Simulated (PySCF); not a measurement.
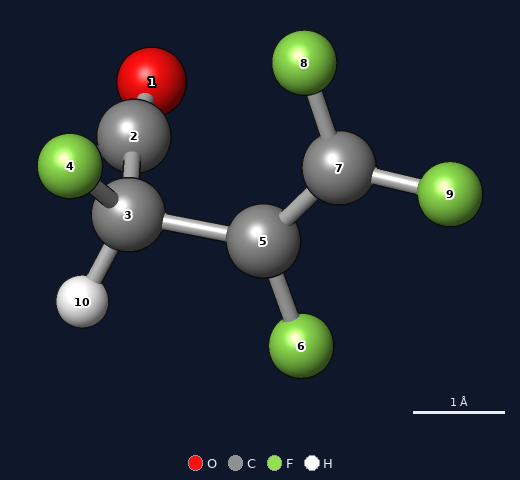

The input geometry (ball-and-stick view, seen at a tilt; atoms are numbered from 1 in the order of the input). Bond lengths as drawn: C–C 1.35 to 1.53 Å, C–F 1.29 to 1.34 Å, C–H 1.12 Å and C–O 1.11 Å.

## Run report: C4HF4O (charge +1), spin–spin coupling calculation

C4HF4O, charge +1, computed with PBE0/3-21G indirect spin-spin coupling, non-relativistic, gas phase (PySCF 2.14.0).

The geometry comes from this level: GFN2-xTB. It belongs to a series of runs on one base structure; here: PBE0/3-21G; aux def2-qzvpp-jkfit; conv 1e-11. Figures and captions count atoms from 1; the log counts them from 0 in places.

The input
```
{"job": {"kind": "j", "xc": "PBE0", "basis": "3-21G", "scf": {"aux": "def2-qzvpp-jkfit", "conv": 1e-11}}, "charge": 1, "multiplicity": 1}
O     -2.035733     1.414563    -0.815066
C     -1.590959     0.518974    -0.324131
C     -0.859659    -0.616854     0.163894
F     -0.949991    -0.793300     1.493518
C      0.558349    -0.314346    -0.337562
F      0.871831    -0.937757    -1.465140
C      1.445506     0.481368     0.299528
F      1.131523     1.136267     1.379071
F      2.666165     0.656635    -0.073099
H     -1.228150    -1.540895    -0.343542
```

The first line tells a small driver script what to run in PySCF; the rest is the geometry in Å.

Hardware: 1 CPU thread, shared host.

Command:
```bash
OMP_NUM_THREADS=1 python <driver script> task.json out
```

What the program printed
```
final grid: 107832 points
cycle   1  E = -622.8463107558  dE =  2.132e+00  |g| = 1.138e+00  |ddm| = 3.636e+00
cycle   2  E = -621.9376535567  dE =  9.087e-01  |g| = 2.575e+00  |ddm| = 3.767e+00
cycle   3  E = -623.1119274167  dE = -1.174e+00  |g| = 3.669e-01  |ddm| = 2.358e+00
cycle   4  E = -623.1354068433  dE = -2.348e-02  |g| = 8.760e-02  |ddm| = 3.478e-01
cycle   5  E = -623.1366715852  dE = -1.265e-03  |g| = 2.161e-02  |ddm| = 6.482e-02
cycle   6  E = -623.1367569151  dE = -8.533e-05  |g| = 6.887e-03  |ddm| = 2.514e-02
cycle   7  E = -623.1367661526  dE = -9.237e-06  |g| = 1.651e-03  |ddm| = 6.810e-03
cycle   8  E = -623.1367666612  dE = -5.086e-07  |g| = 6.790e-04  |ddm| = 2.246e-03
cycle   9  E = -623.1367667643  dE = -1.032e-07  |g| = 1.342e-04  |ddm| = 9.567e-04
cycle  10  E = -623.1367667677  dE = -3.391e-09  |g| = 5.726e-05  |ddm| = 1.998e-04
cycle  11  E = -623.1367667684  dE = -6.271e-10  |g| = 1.560e-05  |ddm| = 7.875e-05
cycle  12  E = -623.1367667684  dE = -6.094e-11  |g| = 6.511e-06  |ddm| = 2.217e-05
cycle  13  E = -623.1367667684  dE = -1.137e-11  |g| = 1.240e-06  |ddm| = 1.035e-05
cycle  14  E = -623.1367667684  dE = -4.547e-12  |g| = 7.404e-07  |ddm| = 2.969e-06
converged SCF energy = -623.1367667684

Indirect spin-spin couplings (Hz)
  i      j    bonds     total        FC       PSO       DSO        SD
  0 O    3 F    3      9.394     3.087     5.691     0.176     0.441
  0 O    5 F    4     -1.242    -0.477    -1.379     0.074     0.542
  0 O    7 F    5     -0.506    -1.465    -0.716     0.019     1.656
  0 O    9 H    3     -2.910    -2.885    -0.242     0.217         -
  1 C    3 F    2     19.507    31.074   -10.101     0.191    -1.658
  1 C    5 F    3      1.195     0.619     1.996     0.078    -1.498
  1 C    7 F    4      6.349     5.723     0.178     0.192     0.255
  1 C    8 F    4      7.923     6.211     1.090    -0.151     0.773
  1 C    9 H    2     -0.529    -0.769     0.056     0.183         -
  2 C    3 F    1   -308.035  -327.042     7.386     1.275    10.345
  2 C    5 F    2     20.439    22.277    -2.263     0.197     0.228
  2 C    7 F    3     -4.462    -3.934    -0.714     0.155     0.031
  2 C    8 F    3     -0.457    -1.980     1.126    -0.249     0.647
  2 C    9 H    1    139.570   138.161     0.015     1.393         -
  3 F    4 C    2     31.761    23.953     6.145     0.240     1.423
  3 F    5 F    3     21.966    -3.193     5.627    -0.943    20.475
  3 F    6 C    3      4.831     5.471    -1.006     0.167     0.199
  3 F    7 F    4     11.245    18.017    -7.237     0.760    -0.294
  3 F    8 F    4     -3.363    16.245   -19.133    -0.917     0.442
  3 F    9 H    2     45.315    42.726     6.442    -0.435    -3.417
  4 C    5 F    1   -289.926  -284.074    -5.247     1.371    -1.976
  4 C    7 F    2     28.852    31.044   -10.485     0.118     8.175
  4 C    8 F    2     21.087    26.942   -14.638     0.035     8.748
  4 C    9 H    2     -8.942    -9.078    -0.114     0.250         -
  5 F    6 C    2     25.082    25.451   -10.643     0.150    10.123
  5 F    7 F    3   -120.589     4.295  -145.265    -1.370    21.751
  5 F    8 F    3     99.386    21.374    31.844     0.166    46.002
  5 F    9 H    3      2.440     1.521     0.496     0.899    -0.476
  6 C    7 F    1   -323.677  -281.616   -35.540     1.513    -8.035
  6 C    8 F    1   -343.626  -291.379   -43.124     1.485   -10.608
  6 C    9 H    3      2.665     2.752     0.190    -0.277         -
  7 F    8 F    2   -145.218    34.461  -173.027    -0.380    -6.271
  7 F    9 H    4     -0.542     0.232     0.667    -1.382    -0.059
  8 F    9 H    4      2.157     1.803     1.391    -1.297     0.260
```

Summary

| quantity | value |
| --- | --- |
| outcome | converged |
| total energy | −623.136767 hartree |
| HOMO | −13.05 eV |
| LUMO | −9.24 eV |
| wall time | 9.5 s |
| peak memory | 0.57 GiB |

Settings chosen away from the usual ones: PBE0/3-21G; aux def2-qzvpp-jkfit; conv 1e-11.

Hardware used: one thread of AMD EPYC 7B13. The machine was shared with other jobs.
